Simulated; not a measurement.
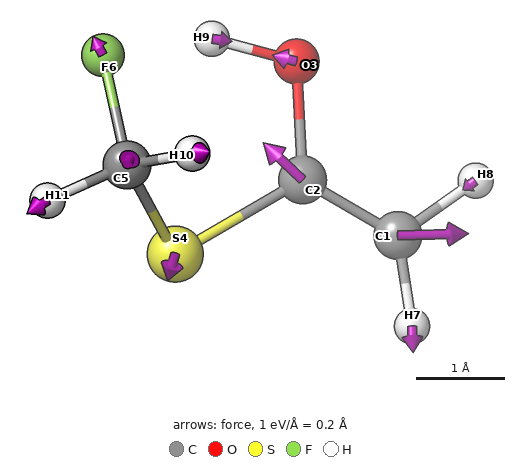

Starting geometry of C3H5FOS (coarse preliminary run) with the computed forces as purple arrows. A ball-and-stick model, seen at a tilt.

The start comes from a force field.

All numbers below come from an electronic-structure code, RKS PBE-D4/def2-SVP. Settings: force threshold 0.03 eV/Å; at most 200 steps.

Q: What follows when this structure is relaxed?

A: It isn't relaxed: the largest force vector, on C1, is 4.26 eV/Å. The final displacements have little in common with the starting forces (cosine between the two patterns 0.28). Over 6 geometry steps the energy falls by 40.5 kJ/mol. Largest force component: 3.9 eV/Å at the start, 0.02 eV/Å at the end. The atom that moves furthest after the best rigid fit is F6 (0.24 Å). By element the largest moves are F 0.24 Å, H 0.16 Å, O 0.12 Å, C 0.08 Å, S 0.06 Å. Some distances before and after: C1–C2 1.291 → 1.350 Å, S4–C5 1.763 → 1.812 Å, C5–H10 1.066 → 1.110 Å, C1–H7 1.055 → 1.096 Å. Bond angles that change, for instance: C2–C1–H7 126.1° → 120.6°, S4–C5–F6 107.2° → 111.7°, C2–C1–H8 116.8° → 119.7°. Cost: 7 s on 4 threads of Intel Xeon Platinum 8488C, with other jobs on the host.
